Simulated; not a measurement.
# Ta₂C: vibrational heat capacity

A single layer of Ta₂C with a hexagonal cell, 2.4 Å from its lowest to its highest nuclei, a = 3.058 Å in the plane. The phonons behind the curve were computed with PBEsol from force constants that density-functional perturbation theory gave on 6 × 6 × 1 wavevectors.

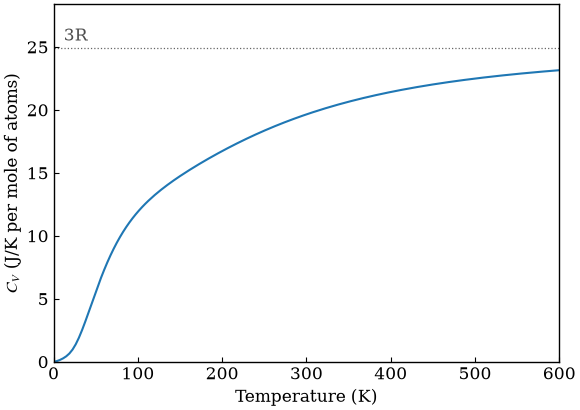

At 300 K the heat capacity is 19.6 J/K per mole of atoms, 79 % of the classical 3R = 24.9. It passes half of the classical value at 108 K. The highest phonon frequency is 720 cm⁻¹, which corresponds to 1036 K: far below that temperature the stiffest modes are hardly excited. All of this is harmonic, at constant volume.

The run (DFPT phonons, PBEsol, Ta2C, 3 atoms, k-mesh 18×18×1, cutoff 420 eV, q-mesh 6×6×1) took 9.8 min on 8 threads of Arm Neoverse V2, shared host.
